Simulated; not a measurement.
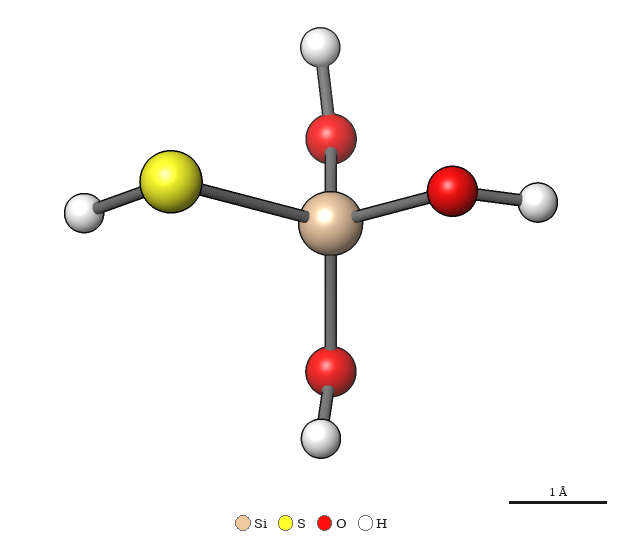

Ball-and-stick drawing of a structure. Every bond is drawn as one stick, whatever its order.

What does the picture show?

The molecule is H₄O₃SSi. This geometry has Cs symmetry. Coordination: 1 Si tetrahedral; 1 S bent; 3 O bent.

More results for the same structure follow; atom numbers are the same in all pictures, views and colours differ. Computed geometry: PBE0-D4/def2-TZVP optimisation.

**Geometry**

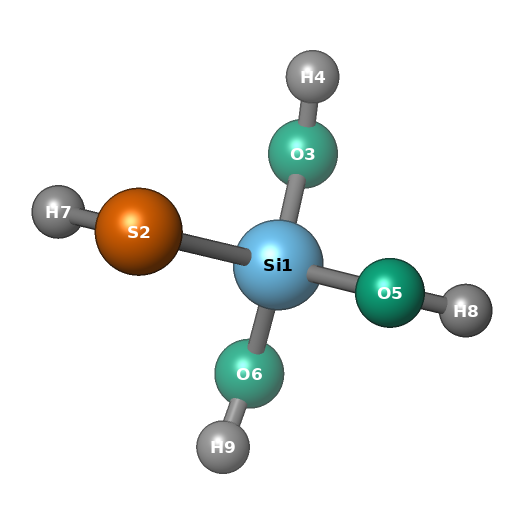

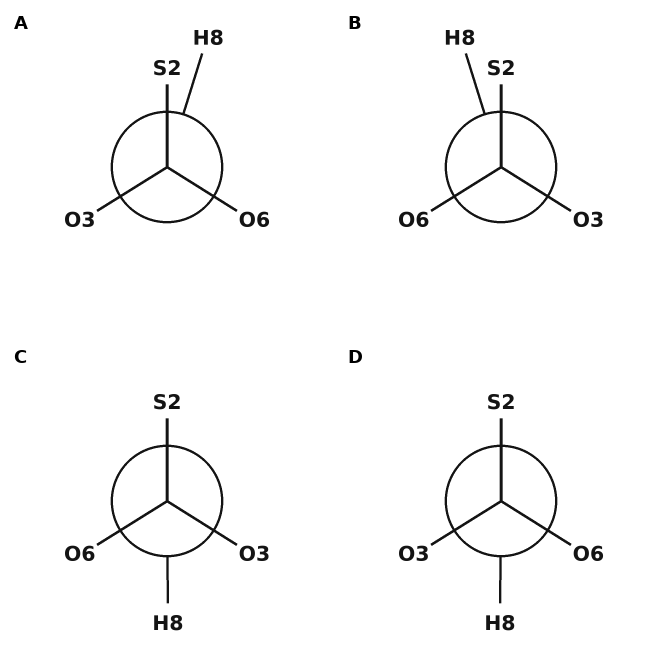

Depth is shown by fading: the farther an atom, the more it takes the colour of the background. Bonds that would overlap in a projection are set slightly apart.

Which Newman projection shows the view along Si1–O5, with Si1 in front?

D. The torsion angle S2–Si1–O5–H8 is 180°, antiperiplanar (anti).

**Electronic properties**

Method: RKS PBE0-D4/def2-SVP.

Give the dispersion correction at this level.

−18.2 kJ/mol.

**Vibrations**

Harmonic vibrations computed with RKS PBE0-D4/def2-TZVP at a stationary point of the same level.

How many vibrational modes are there, and where do they lie?

21 modes: 72, 154, 209, 281, 309, 310, 332, 355, 367, 527, 747, 789, 810, 863, 892, 976, 987, 2712, 3916, 3930, 3930 cm⁻¹.

**Dipole moment**

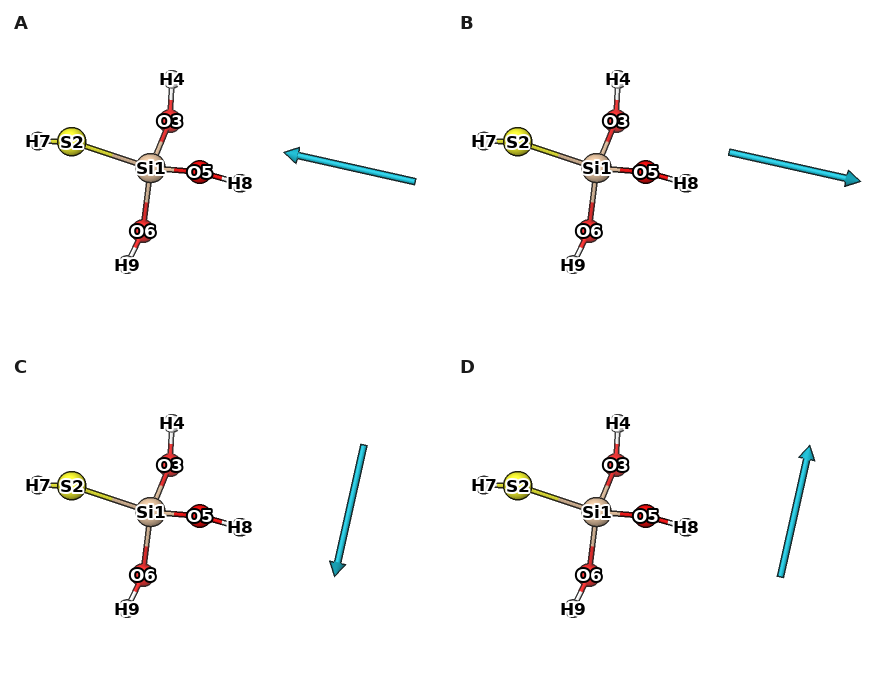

The same molecule four times, each with an arrow. Level of theory: RKS PBE0-D4/def2-TZVP.

Which arrow points along the dipole moment, from the negative to the positive end?

B. The dipole moment is 0.68 D; it points from the side of H7 to the side of H8 (the outermost atoms at the two ends).

Wall-clock times with 9 atoms in the input: PBE0-D4/def2-SVP, 0.8 s; PBE0-D4/def2-TZVP, 60 s; PBE0-D4/def2-TZVP vibrational analysis, 1.7 min. They ran on 4 threads of Arm Neoverse V2. Launch command: `dft run in.yaml --threads 4 --pin off --events-out ev --progress --plain --max-ram 9574MiB`. This isn't a like-for-like benchmark. The hosts were shared with other jobs. The program was a development build.
